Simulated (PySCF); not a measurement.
# C5H11AlO (SMILES C[O][Al]1[CH2]CC[CH2]1): what the fields show

The calculation's input:

```
{"job": {"kind": "nmr", "xc": "PBE0", "basis": "pcSseg-1"}, "charge": 0, "multiplicity": 1}
C      3.551144     0.616036    -0.094689
O      2.178255     0.381642     0.015003
Al     0.562305     0.100146     0.146806
C     -0.459738    -1.505886     0.787204
C     -1.835512    -1.092381     0.246240
C     -2.082247     0.412452     0.448092
C     -1.025913     1.251044    -0.284455
H      4.088804     0.055025     0.672948
H      3.905398     0.299744    -1.078483
H      3.760844     1.680512     0.032079
H     -0.178758    -2.490009     0.403332
H     -0.513411    -1.610588     1.876128
H     -2.639889    -1.656483     0.728440
H     -1.880560    -1.301940    -0.826245
H     -3.093312     0.659359     0.109625
H     -2.030874     0.623492     1.519903
H     -1.040846     2.282520     0.076484
H     -1.274448     1.301634    -1.350024
```

Run with:

```sh
OMP_NUM_THREADS=1 python probes_run.py task.json out
```

Geometry: GFN2-xTB.

The calculation used PBE0/pcSseg-1, SCF density, gas phase, non-relativistic (PySCF).

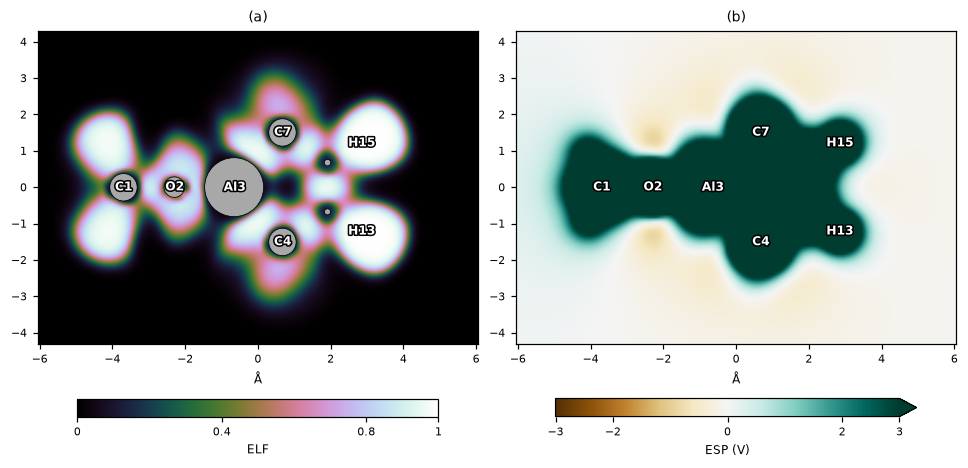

Figure 1. (a) electron localisation function; (b) electrostatic potential on the plane of atoms C4, Al3 and C7. Grey discs cover the atomic cores in the ELF map.

Question: Describe what can be read from this map.

Answer:
- The section cuts through C, O, Al and H sites.
- C–O (1.40 Å): the ELF peaks at about 0.90 between the atoms; a polar covalent bond.
- Al–O (1.65 Å): the ELF peaks at about 0.85 in the valence shell of O, 0.6 Å from its nucleus, and is about 0.25 at the midpoint.
- C–Al (2.01 Å): the ELF peaks at about 0.95 between the atoms: a shared but strongly polarised pair.
- The ELF also peaks beside O2, away from the bonds: lone-pair regions.
- In this plane, outside the dense part of the molecule, the potential is most negative (−0.9 V) near O2.

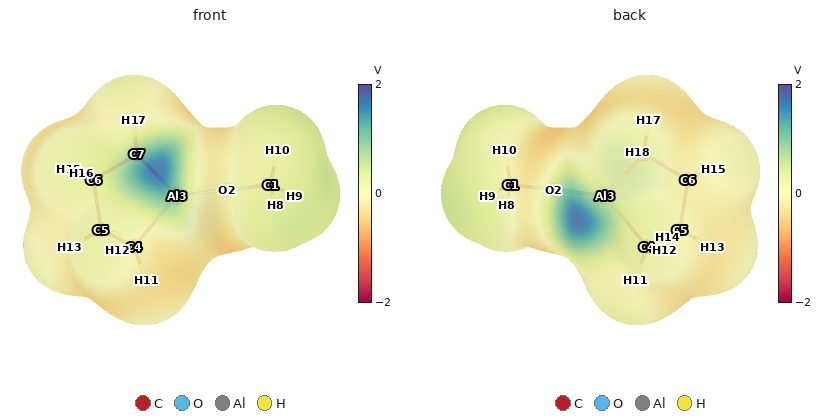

Figure 2. The molecular electrostatic potential painted on the density surface at 0.001 e/bohr³, seen from the front and from behind; the colour scale runs from red (negative) to blue (positive).

Question: Where is the surface potential most negative and most positive?

Answer: The most negative region (about −0.5 V) lies over O2, the most positive (about +1.7 V) over Al3.

Question: What dipole moment does the calculation give?

Answer: Its dipole moment is 1.27 D.

A run of the PBE0/pcSseg-1 NMR shielding calculation behind this (18 atoms in its input) took 51 s of wall time on one thread of Arm Neoverse N1, with a peak memory of 0.82 GiB. The host was shared with other jobs, which can slow a run.
